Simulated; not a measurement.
**Nudged elastic band, with input and output: InHBrCl3**

InHBrCl3, computed with RKS PBE0/def2-SVP.

It belongs to a series of runs on one base structure; here: band between the two ends.

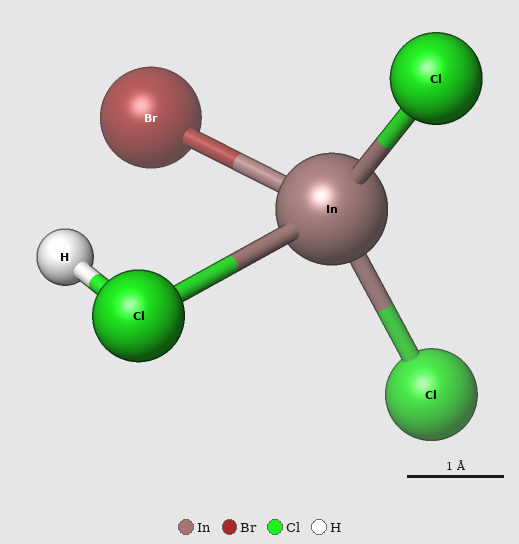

Fig. 1: The starting structure (ball-and-stick view, seen at a tilt). Sticks mark near contacts. Bond lengths as drawn: Br–In 2.49 Å, Cl–H 1.30 Å and Cl–In 2.33 to 2.83 Å.

**The input**
```yaml
crystal:
  periodic: [false, false, false]
  atoms:
    - { symbol: In, position_ang: [-0.371928, -0.699069, 0.299676] }
    - { symbol: Br, position_ang: [2.11223, -0.890242, 0.171642] }
    - { symbol: Cl, position_ang: [-1.656899, -1.647517, -1.397267] }
    - { symbol: Cl, position_ang: [-1.352934, -0.196045, 2.352692] }
    - { symbol: H, position_ang: [1.25792, 1.530439, -0.691501] }
    - { symbol: Cl, position_ang: [0.011611, 1.902535, -0.73534] }
basis:
  gaussian: { orbitals: def2-SVP }
hamiltonian:
  xc: pbe0
neb:
  order_check: false
  images: 7
  f_tol: 0.03
  max_iterations: 23
  final_atoms:
    - { symbol: In, position_ang: [-0.82631154, -0.16663834, 0.13072328] }
    - { symbol: Br, position_ang: [2.09610986, -0.48466571, 0.01734523] }
    - { symbol: Cl, position_ang: [-1.53803843, -1.82047315, -1.34695297] }
    - { symbol: Cl, position_ang: [-1.23278175, -0.36522608, 2.41553445] }
    - { symbol: H, position_ang: [1.88692873, 0.84986655, -0.47964601] }
    - { symbol: Cl, position_ang: [-0.38590688, 1.98723773, -0.73710198] }
  initial_path:
    images:
      - { positions_ang: [[-0.371928, -0.699069, 0.299676], [2.11223, -0.890242, 0.171642], [-1.656899, -1.647517, -1.397267], [-1.352934, -0.196045, 2.352692], [1.25792, 1.530439, -0.691501], [0.011611, 1.902535, -0.73534]] }
      - { positions_ang: [[-0.45670574, -0.64881438, 0.28475498], [2.16946751, -0.8076399, 0.13710389], [-1.67953065, -1.68577742, -1.38337656], [-1.36793582, -0.23211445, 2.36929528], [1.31942691, 1.43603935, -0.65284387], [0.01527779, 1.93840781, -0.75503173]] }
      - { positions_ang: [[-0.54148348, -0.59855977, 0.26983397], [2.22670501, -0.72503779, 0.10256579], [-1.7021623, -1.72403784, -1.36948612], [-1.38293764, -0.26818391, 2.38589856], [1.38093382, 1.34163969, -0.61418673], [0.01894459, 1.97428061, -0.77472346]] }
      - { positions_ang: [[-0.62626122, -0.54830515, 0.25491295], [2.28394252, -0.64243569, 0.06802768], [-1.72479395, -1.76229826, -1.35559568], [-1.39793946, -0.30425336, 2.40250183], [1.44244073, 1.24724004, -0.5755296], [0.02261138, 2.01015342, -0.79441519]] }
      - { positions_ang: [[-0.71103896, -0.49805053, 0.23999194], [2.34118003, -0.55983359, 0.03348958], [-1.74742559, -1.80055868, -1.34170524], [-1.41294129, -0.34032281, 2.41910511], [1.50394764, 1.15284038, -0.53687246], [0.02627817, 2.04602623, -0.81410692]] }
      - { positions_ang: [[-0.7398571, -0.41519749, 0.21267477], [2.27991249, -0.54104162, 0.02945349], [-1.6950788, -1.8055373, -1.34301717], [-1.3679014, -0.34654863, 2.41821244], [1.59969291, 1.07709692, -0.52256585], [-0.07676809, 2.0313291, -0.79485569]] }
      - { positions_ang: [[-0.76867525, -0.33234444, 0.18535761], [2.21864495, -0.52224965, 0.0254174], [-1.64273201, -1.81051591, -1.3443291], [-1.32286152, -0.35277445, 2.41731978], [1.69543818, 1.00135346, -0.50825924], [-0.17981436, 2.01663198, -0.77560445]] }
      - { positions_ang: [[-0.79749339, -0.24949139, 0.15804045], [2.15737741, -0.50345768, 0.02138132], [-1.59038522, -1.81549453, -1.34564104], [-1.27782163, -0.35900026, 2.41642711], [1.79118346, 0.92561001, -0.49395263], [-0.28286062, 2.00193486, -0.75635322]] }
      - { positions_ang: [[-0.82631154, -0.16663834, 0.13072328], [2.09610986, -0.48466571, 0.01734523], [-1.53803843, -1.82047315, -1.34695297], [-1.23278175, -0.36522608, 2.41553445], [1.88692873, 0.84986655, -0.47964601], [-0.38590688, 1.98723773, -0.73710198]] }
```

Hardware: 2 threads of Intel Xeon @ 2.50GHz (Skylake/Cascade Lake), 189 GiB of memory available, shared host.

Run as:
```bash
dft run input.yaml --threads 2 --pin off --max-ram 3072MiB --backend cpu --events-out ev --progress --plain --runs-dir out
```

**What the program printed**
```
Engine: dft, x86_64-unknown-linux-gnu
Functional definition: PBE0
  parameter a = 0.25
  parameter kappa = 0.804
  parameter beta = 0.06672455060314922
  exchange = (1 - a)*pbe_x(kappa = kappa, mu = beta*pi^2/3) + a*exact_x
  correlation = pbe_c(beta = beta)
1252 factors; integrals over basis functions are off by at most 2.0e-4 eV
mean field evaluation 1: about -112766.9123 eV, gradient 2.2e1 eV
mean field evaluation 2: about -112766.0509 eV, gradient 2.9e1 eV
mean field evaluation 4: about -112768.3325 eV, gradient 5.0e-1 eV
mean field evaluation 8: about -112768.3620 eV, gradient 2.6e-2 eV
mean field -112768.36202069 eV, -4144.1608671194 hartree, gradient 7.3e-5 eV, S^2 0.000000; 0 other end points of the search recorded, 0 dependent functions left out
the calculation of the forces begins
reference -112768.36205528 eV, -4144.1608683905 hartree; 54, 54 occupied and 63, 63 virtual orbitals, 1252 factors
1254 factors; integrals over basis functions are off by at most 1.2e-3 eV
mean field evaluation 16: about -112766.5924 eV, gradient 2.3e1 eV
mean field -112768.17970510 eV, -4144.1541671448 hartree, gradient 3.9e-5 eV, S^2 0.000000; 0 other end points of the search recorded, 0 dependent functions left out
[... from here on the field's lines of each further geometry are left out, up to the last ...]
NEB iter   1: max|band force component| = 2.391e0 eV/Å  barrier→ = 1.2773 eV  barrier← = 1.0950 eV  Δτ_max = 0.2000 Å  (236 SCF iters)
NEB iter   2: max|band force component| = 1.581e0 eV/Å  barrier→ = 0.3957 eV  barrier← = 0.2134 eV  Δτ_max = 0.2000 Å  (203 SCF iters)
NEB iter   3: max|band force component| = 1.685e0 eV/Å  barrier→ = 0.4384 eV  barrier← = 0.2561 eV  Δτ_max = 0.0995 Å  (203 SCF iters)
NEB iter   4: max|band force component| = 5.301e-1 eV/Å  barrier→ = 0.2909 eV  barrier← = 0.1086 eV  Δτ_max = 0.0404 Å  (207 SCF iters)
NEB iter   5: max|band force component| = 1.487e-1 eV/Å  barrier→ = 0.2834 eV  barrier← = 0.1010 eV  CI = image 5  Δτ_max = 0.0549 Å  (214 SCF iters)
NEB iter   6: max|band force component| = 1.225e-1 eV/Å  barrier→ = 0.2930 eV  barrier← = 0.1107 eV  CI = image 5  Δτ_max = 0.0176 Å  (206 SCF iters)
NEB iter   7: max|band force component| = 7.473e-2 eV/Å  barrier→ = 0.2942 eV  barrier← = 0.1119 eV  CI = image 5  Δτ_max = 0.0083 Å  (195 SCF iters)
the calculation of the forces begins
reference -112768.16943225 eV, -4144.1537896247 hartree; 54, 54 occupied and 63, 63 virtual orbitals, 1254 factors
1254 factors; integrals over basis functions are off by at most 7.5e-4 eV
mean field evaluation 576: about -112768.0296 eV, gradient 1.9e0 eV
mean field -112768.06787156 eV, -4144.1500573380 hartree, gradient 2.0e-5 eV, S^2 0.000000; 1 other end points of the search recorded, 0 dependent functions left out
the calculation of the forces begins
reference -112768.06790632 eV, -4144.1500586156 hartree; 54, 54 occupied and 63, 63 virtual orbitals, 1254 factors
NEB iter   8: max|band force component| = 2.408e-2 eV/Å  barrier→ = 0.2941 eV  barrier← = 0.1118 eV  CI = image 5  Δτ_max = 0.0000 Å  (350 SCF iters)
```

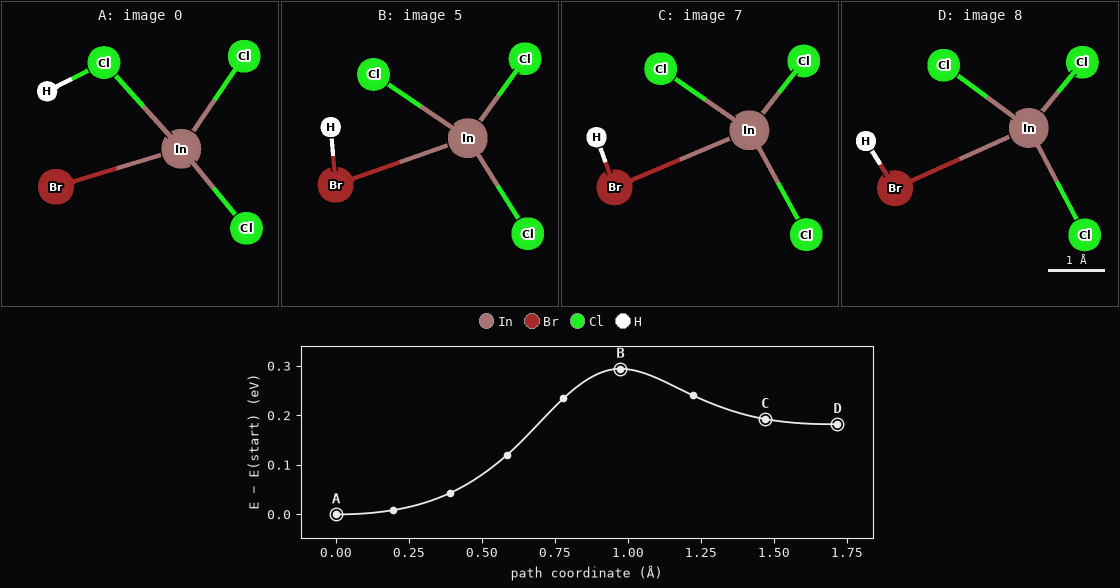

Fig. 2: Images of the last band (counted from 0; ball-and-stick, seen at a tilt) above the energy along the path; the line is a cubic interpolation that uses the forces. The highest image is number 5, 0.294 eV above the start and 0.112 eV above the end (the climbing image); the end lies 0.182 eV above the start. The path is 1.72 Å long. The band converged in 8 iterations.

```
Total energy: -112768.06790632 eV, -4144.1500586156 hartree
Atom 0 at    -0.620745    -0.364335     0.188688 Å, force     0.014262     0.009694    -0.000468 eV/Å
Atom 1 at     2.088563    -0.444561     0.007067 Å, force    -0.005153    -0.004272     0.002360 eV/Å
Atom 2 at    -1.594624    -1.747057    -1.403354 Å, force    -0.003017    -0.005511    -0.004444 eV/Å
Atom 3 at    -1.276794    -0.269273     2.415080 Å, force    -0.005446    -0.000264     0.004510 eV/Å
Atom 4 at     1.394427     0.953295    -0.477200 Å, force     0.007356     0.001210    -0.007550 eV/Å
Atom 5 at     0.009173     1.872031    -0.730379 Å, force    -0.008002    -0.000857     0.005592 eV/Å
Dipole moment:     0.307365     0.088573    -0.060096 e Å
this run last wrote the band of iteration 8 to [file]
```

**The last band as extended XYZ (Å, eV, eV/Å)**
```
6
Properties=species:S:1:pos:R:3:forces:R:3 image=0 energy=-112768.36202
In   -0.3719   -0.6991    0.2997   -0.0010   0.0042  -0.0017
Br    2.1122   -0.8902    0.1716   -0.0044  -0.0003   0.0009
Cl   -1.6569   -1.6475   -1.3973    0.0024  -0.0001   0.0011
Cl   -1.3529   -0.1960    2.3527    0.0023  -0.0016  -0.0005
H     1.2579    1.5304   -0.6915    0.0005   0.0012  -0.0008
Cl    0.0116    1.9025   -0.7353    0.0003  -0.0035   0.0010
6
Properties=species:S:1:pos:R:3:forces:R:3 image=1 energy=-112768.35349
In   -0.4013   -0.6563    0.2856    0.0212  -0.0319   0.0109
Br    2.0993   -0.7845    0.1341    0.0079  -0.0489   0.0174
Cl   -1.6505   -1.6619   -1.4028   -0.0060   0.0107   0.0038
Cl   -1.3433   -0.2058    2.3669   -0.0085   0.0062  -0.0088
H     1.2490    1.3978   -0.6401    0.0056   0.0615  -0.0248
Cl    0.0469    1.9108   -0.7437   -0.0202   0.0025   0.0015
6
Properties=species:S:1:pos:R:3:forces:R:3 image=2 energy=-112768.31915
In   -0.4424   -0.5973    0.2653    0.0805  -0.1145   0.0392
Br    2.0824   -0.6833    0.0981    0.0124  -0.1288   0.0463
Cl   -1.6379   -1.6839   -1.4098   -0.0192   0.0329   0.0071
Cl   -1.3253   -0.2182    2.3848   -0.0259   0.0214  -0.0234
H     1.2412    1.2737   -0.5908   -0.0142   0.1581  -0.0616
Cl    0.0820    1.9090   -0.7477   -0.0336   0.0308  -0.0075
6
Properties=species:S:1:pos:R:3:forces:R:3 image=3 energy=-112768.24270
In   -0.4968   -0.5198    0.2391    0.1730  -0.2242   0.0750
Br    2.0701   -0.5868    0.0631   -0.0022  -0.2218   0.0833
Cl   -1.6234   -1.7085   -1.4117   -0.0335   0.0496  -0.0012
Cl   -1.3062   -0.2347    2.4003   -0.0415   0.0402  -0.0263
H     1.2542    1.1594   -0.5468   -0.1411   0.2995  -0.1091
Cl    0.1021    1.8905   -0.7441    0.0453   0.0567  -0.0217
6
Properties=species:S:1:pos:R:3:forces:R:3 image=4 energy=-112768.12753
In   -0.5602   -0.4370    0.2120    0.1869  -0.1959   0.0662
Br    2.0730   -0.5043    0.0313   -0.0358  -0.1669   0.0667
Cl   -1.6096   -1.7284   -1.4087   -0.0329   0.0320  -0.0155
Cl   -1.2911   -0.2508    2.4094   -0.0363   0.0365  -0.0083
H     1.3062    1.0486   -0.5074   -0.2664   0.3097  -0.1071
Cl    0.0818    1.8720   -0.7367    0.1845  -0.0154  -0.0021
6
Properties=species:S:1:pos:R:3:forces:R:3 image=5 energy=-112768.06787
In   -0.6207   -0.3643    0.1887    0.0143   0.0097  -0.0005
Br    2.0886   -0.4446    0.0071   -0.0052  -0.0043   0.0024
Cl   -1.5946   -1.7471   -1.4034   -0.0030  -0.0055  -0.0044
Cl   -1.2768   -0.2693    2.4151   -0.0054  -0.0003   0.0045
H     1.3944    0.9533   -0.4772    0.0074   0.0012  -0.0076
Cl    0.0092    1.8720   -0.7304   -0.0080  -0.0009   0.0056
6
Properties=species:S:1:pos:R:3:forces:R:3 image=6 energy=-112768.12144
In   -0.7009   -0.2788    0.1622   -0.0901   0.0985  -0.0291
Br    2.1133   -0.4305   -0.0006    0.0255   0.0108  -0.0062
Cl   -1.5732   -1.7737   -1.3902    0.0176  -0.0197   0.0146
Cl   -1.2581   -0.2990    2.4193    0.0136  -0.0248  -0.0006
H     1.5392    0.8816   -0.4608    0.1710  -0.0938   0.0199
Cl   -0.1203    1.9006   -0.7300   -0.1377   0.0290   0.0015
6
Properties=species:S:1:pos:R:3:forces:R:3 image=7 energy=-112768.16940
In   -0.7756   -0.2097    0.1422   -0.0324   0.0318  -0.0090
Br    2.1185   -0.4560    0.0070    0.0015  -0.0121   0.0044
Cl   -1.5518   -1.8008   -1.3681    0.0083  -0.0066   0.0098
Cl   -1.2415   -0.3354    2.4186    0.0056  -0.0118  -0.0038
H     1.7030    0.8571   -0.4654    0.0711  -0.0154  -0.0010
Cl   -0.2527    1.9449   -0.7344   -0.0542   0.0141  -0.0004
6
Properties=species:S:1:pos:R:3:forces:R:3 image=8 energy=-112768.17971
In   -0.8263   -0.1666    0.1307   -0.0033   0.0010  -0.0005
Br    2.0961   -0.4847    0.0173    0.0004   0.0132  -0.0049
Cl   -1.5380   -1.8205   -1.3470    0.0022   0.0025   0.0004
Cl   -1.2328   -0.3652    2.4155    0.0016   0.0009  -0.0012
H     1.8869    0.8499   -0.4796   -0.0043  -0.0133   0.0051
Cl   -0.3859    1.9872   -0.7371    0.0034  -0.0043   0.0011
```

**Results in brief**

- outcome: converged
- highest image above the start: 0.294 eV
- highest image above the end: 0.112 eV
- wall time: 9.8 min (CPU time 18 min)
- peak memory: 0.36 GiB

**Remarks**

Whether the highest image is a saddle point, and of what order, was not checked.
